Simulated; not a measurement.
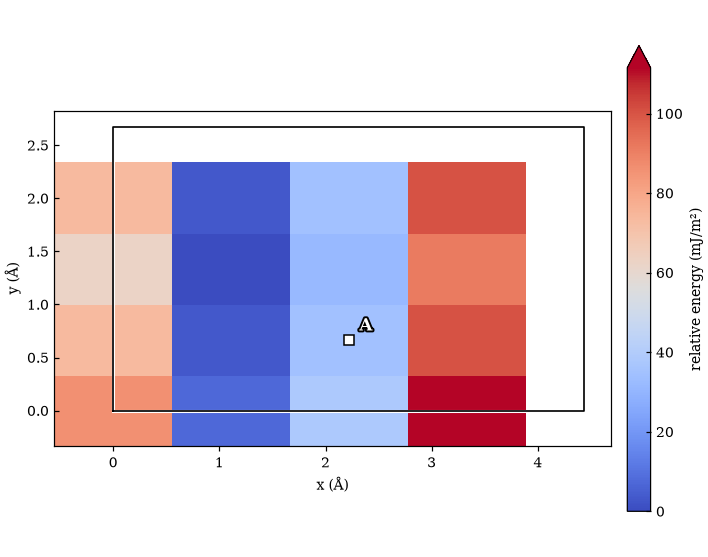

A bilayer of two SiO sheets of the puckered type, the upper one turned by 180 degrees about the normal (8 atoms in the cell). The upper layer of a bilayer is slid over the lower one; relaxed at each slide: nothing; the origin of the map has Si6 above Si1; the distance between the facing planes is held at 3.85 Å. Places are given modulo a cell vector. The map is drawn in real space over the plane of the slide. The grid has 4 × 4 points; 12 points were computed and 4 follow by symmetry. Energies: mJ/m², counted from the lowest grid point. At a held distance the lowest stacking need not be the one that binds best once the distance relaxes. These are results of DFT PBE+D3(BJ), scalar-relativistic, plane waves, PAW, not measurements. Settings: cutoff 420 eV, k-mesh 6×10×1, gaussian smearing 0.05 eV, no spin polarisation.

In the figure: one coloured cell a grid point, the outline of one cell of the plane, one colour for all values above the top of the scale, the point A.

Is A at rest? If not, where is it pushed?

A, at (2/4, 1/4) of the cell vectors, is not a stationary point. The computed force is 0.044 eV/Å in the plane, pointing left in the picture (components −0.043 and 0.006 eV/Å, for the cell of 11.87 Å², or 59 mJ/m² for each Å).

Time and hardware: the run behind this (8 atoms in its input) took 4.4 min of wall time on one thread of Arm Neoverse V1. Command: `dft run input.yaml --threads 1 --pin off --max-ram 3072MiB --backend cpu --events-out ev --progress --plain --runs-dir out`. The host was shared with other jobs. The program was a development build.
